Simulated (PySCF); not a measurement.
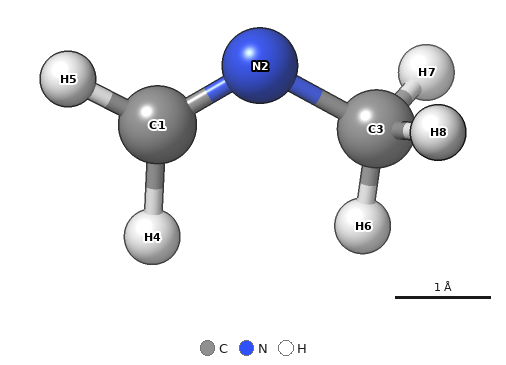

The structure as given in the input (ball-and-stick view, seen at a tilt; atoms are numbered from 1 in the order of the input).

# C₂H₅N: single-point calculation

The run: single-point calculation of C₂H₅N. Method and program: CCSD(T)/aug-cc-pVDZ, RHF (PySCF 2.14.0).

A bond length was changed on purpose from its optimised value.

## The input (run.py)
```python
from pyscf import gto, cc

molecule = gto.M(
    atom='''
C   -0.579027   0.787071  -0.881637
N    0.577273   0.351871  -0.650737
C    0.754973  -0.525529   0.475763
H   -1.585200   0.492200  -0.173900
H   -0.741327   1.452271  -1.729237
H   -0.171627  -0.720729   1.035363
H    1.167473  -1.475629   0.125663
H    1.496373  -0.092129   1.152363
''',
    charge=0,
    spin=0,
    basis='aug-cc-pvdz',
    verbose=4,
    max_memory=1860,
)

myscf = molecule.RHF()
myscf.conv_tol = 1e-10
myscf.kernel()
if not myscf.converged:
    myscf = myscf.newton().run(myscf.mo_coeff, myscf.mo_occ)

mycc = cc.CCSD(myscf, frozen=3)
mycc.kernel()
e_t = mycc.ccsd_t()
energy = mycc.e_tot + e_t
print('E = %.10f Eh' % energy)
```

Run as:
```bash
OMP_NUM_THREADS=1 python run.py
```

## Log
```
PySCF version 2.14.0

[INPUT] num. atoms = 8
[INPUT] num. electrons = 24
[INPUT] charge = 0
[INPUT] spin (= nelec alpha-beta = 2S) = 0
[INPUT] symmetry False subgroup None
[INPUT] Mole.unit = angstrom
[INPUT] Symbol           X                Y                Z      unit          X                Y                Z       unit  Magmom
[INPUT]  1 C     -0.579027000000   0.787071000000  -0.881637000000 AA   -1.094202448729   1.487348630588  -1.666052471283 Bohr   0.0
[INPUT]  2 N      0.577273000000   0.351871000000  -0.650737000000 AA    1.090887869106   0.664939821177  -1.229714709121 Bohr   0.0
[INPUT]  3 C      0.754973000000  -0.525529000000   0.475763000000 AA    1.426692201441  -0.993105880517   0.899061770201 Bohr   0.0
[INPUT]  4 H     -1.585200000000   0.492200000000  -0.173900000000 AA   -2.995593852661   0.930123198511  -0.328623373062 Bohr   0.0
[INPUT]  5 H     -0.741327000000   1.452271000000  -1.729237000000 AA   -1.400904998745   2.744394448648  -3.267784334465 Bohr   0.0
[INPUT]  6 H     -0.171627000000  -0.720729000000   1.035363000000 AA   -0.324328025581  -1.361980420032   1.956552509508 Bohr   0.0
[INPUT]  7 H      1.167473000000  -1.475629000000   0.125663000000 AA    2.206204227824  -2.788534671466   0.237468653991 Bohr   0.0
[INPUT]  8 H      1.496373000000  -0.092129000000   1.152363000000 AA    2.827735150194  -0.174098578130   2.177650466082 Bohr   0.0

nuclear repulsion = 71.9580245512265
number of shells = 49
number of NR pGTOs = 160
number of NR cGTOs = 114
basis = aug-cc-pvdz
ecp = {}

******** <class 'pyscf.scf.hf.RHF'> ********
method = RHF
initial guess = minao
damping factor = 0
level_shift factor = 0
DIIS = <class 'pyscf.scf.diis.CDIIS'>
diis_start_cycle = 1
diis_space = 8
diis_damp = 0
SCF conv_tol = 1e-10
SCF conv_tol_grad = None
SCF max_cycles = 50
direct_scf = True
direct_scf_tol = 1e-13
Set gradient conv threshold to 1e-05
Initial guess from minao.
init E= -133.319437501378
  HOMO = -0.26572171020504  LUMO = 0.0240748927582275  gap/eV = 7.88577
cycle= 1 E= -133.021195794692  delta_E= 0.298  |g|= 0.359  |ddm|= 3.16
  HOMO = -0.396637527315233  LUMO = 0.0327392496329932  gap/eV = 11.68394
cycle= 2 E= -133.058160268437  delta_E= -0.037  |g|= 0.173  |ddm|= 0.461
  HOMO = -0.407680281903807  LUMO = 0.0364925169466446  gap/eV = 12.08656
cycle= 3 E= -133.064916727577  delta_E= -0.00676  |g|= 0.0558  |ddm|= 0.186
  HOMO = -0.399144821068196  LUMO = 0.0366775006940934  gap/eV = 11.85933
cycle= 4 E= -133.066036418835  delta_E= -0.00112  |g|= 0.0189  |ddm|= 0.0745
  HOMO = -0.405288005735955  LUMO = 0.0366452795481829  gap/eV = 12.02562
cycle= 5 E= -133.066170937242  delta_E= -0.000135  |g|= 0.0054  |ddm|= 0.0242
  HOMO = -0.40552489855657  LUMO = 0.0366463964428037  gap/eV = 12.03209
cycle= 6 E= -133.066199267444  delta_E= -2.83e-05  |g|= 0.00231  |ddm|= 0.0143
  HOMO = -0.406150124753807  LUMO = 0.0366668007285895  gap/eV = 12.04966
cycle= 7 E= -133.066203090483  delta_E= -3.82e-06  |g|= 0.000453  |ddm|= 0.00629
  HOMO = -0.406165226150495  LUMO = 0.0366694129116771  gap/eV = 12.05014
cycle= 8 E= -133.066203239585  delta_E= -1.49e-07  |g|= 0.000134  |ddm|= 0.00134
  HOMO = -0.406177454479814  LUMO = 0.0366705362402948  gap/eV = 12.05051
cycle= 9 E= -133.066203249957  delta_E= -1.04e-08  |g|= 2.95e-05  |ddm|= 0.000325
  HOMO = -0.406177229674773  LUMO = 0.0366709783577055  gap/eV = 12.05051
cycle= 10 E= -133.066203250563  delta_E= -6.06e-10  |g|= 4.07e-06  |ddm|= 9.58e-05
  HOMO = -0.406177171535167  LUMO = 0.0366709945654833  gap/eV = 12.05051
cycle= 11 E= -133.066203250576  delta_E= -1.23e-11  |g|= 8.7e-07  |ddm|= 1.03e-05
  HOMO = -0.406177233088723  LUMO = 0.0366710072055256  gap/eV = 12.05051
Extra cycle  E= -133.066203250577  delta_E= -1.73e-12  |g|= 3.64e-07  |ddm|= 1.85e-06
converged SCF energy = -133.066203250577

******** <class 'pyscf.cc.ccsd.CCSD'> ********
CC2 = 0
CCSD nocc = 9, nmo = 111
frozen orbitals 3
max_cycle = 50
direct = 0
conv_tol = 1e-07
conv_tol_normt = 1e-05
diis_space = 6
diis_start_cycle = 0
diis_start_energy_diff = 1e+09
Init t2, MP2 energy = -133.531525224123  E_corr(MP2) -0.465321973545457
Init E_corr(CCSD) = -0.465321973545519
cycle = 1  E_corr(CCSD) = -0.482256700532166  dE = -0.016934727  norm(t1,t2) = 0.0563966
cycle = 2  E_corr(CCSD) = -0.495803105456309  dE = -0.0135464049  norm(t1,t2) = 0.0195202
cycle = 3  E_corr(CCSD) = -0.497838592671366  dE = -0.00203548722  norm(t1,t2) = 0.00946397
cycle = 4  E_corr(CCSD) = -0.499914851211302  dE = -0.00207625854  norm(t1,t2) = 0.00408602
cycle = 5  E_corr(CCSD) = -0.499982540096696  dE = -6.76888854e-05  norm(t1,t2) = 0.00110154
cycle = 6  E_corr(CCSD) = -0.499863470256548  dE = 0.00011906984  norm(t1,t2) = 0.000372227
cycle = 7  E_corr(CCSD) = -0.499851643521933  dE = 1.18267346e-05  norm(t1,t2) = 0.000118729
cycle = 8  E_corr(CCSD) = -0.499860249025701  dE = -8.60550377e-06  norm(t1,t2) = 5.17312e-05
cycle = 9  E_corr(CCSD) = -0.499858389983778  dE = 1.85904192e-06  norm(t1,t2) = 2.23827e-05
cycle = 10  E_corr(CCSD) = -0.499859177353449  dE = -7.87369671e-07  norm(t1,t2) = 7.75636e-06
cycle = 11  E_corr(CCSD) = -0.499859301487158  dE = -1.24133709e-07  norm(t1,t2) = 3.25525e-06
cycle = 12  E_corr(CCSD) = -0.499859267741061  dE = 3.3746097e-08  norm(t1,t2) = 1.07734e-06
```

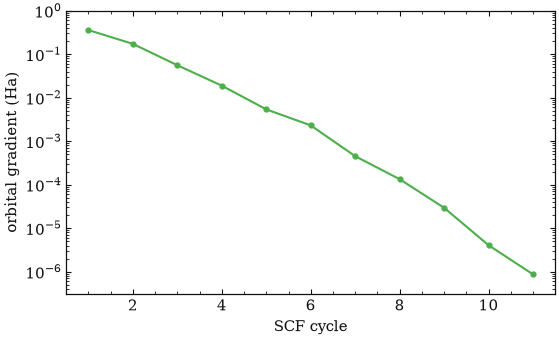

Convergence of the self-consistent field: orbital gradient against the SCF cycle. The residual falls at every step.

```
CCSD converged
E(CCSD) = -133.5660625183183  E_corr = -0.4998592677410607
CCSD(T) correction = -0.0187004277893082
E = -133.5847629461 Eh
```

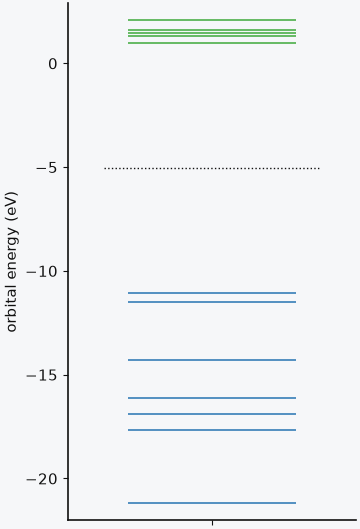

Orbital energies near the frontier (SCF reference); the dotted line parts filled from empty levels, and levels within 0.02 eV of each other stand side by side. Highest filled −11.05 eV, lowest empty 1.00 eV, 12.05 eV apart.

## Results in brief

- outcome: converged
- total energy: −133.584763 hartree
- SCF energy: −133.066203 hartree
- correlation energy: −0.518560 hartree
- (T) correction: −0.018700 hartree
- basis functions: 114
- T1 diagnostic: 0.012
- HOMO of the SCF reference: −11.05 eV
- LUMO of the SCF reference: 1.00 eV
- hardware: 1 thread of Arm Neoverse V1, 24 GiB of memory available, shared host
- wall time: 92 s
- peak memory: 1.4 GiB
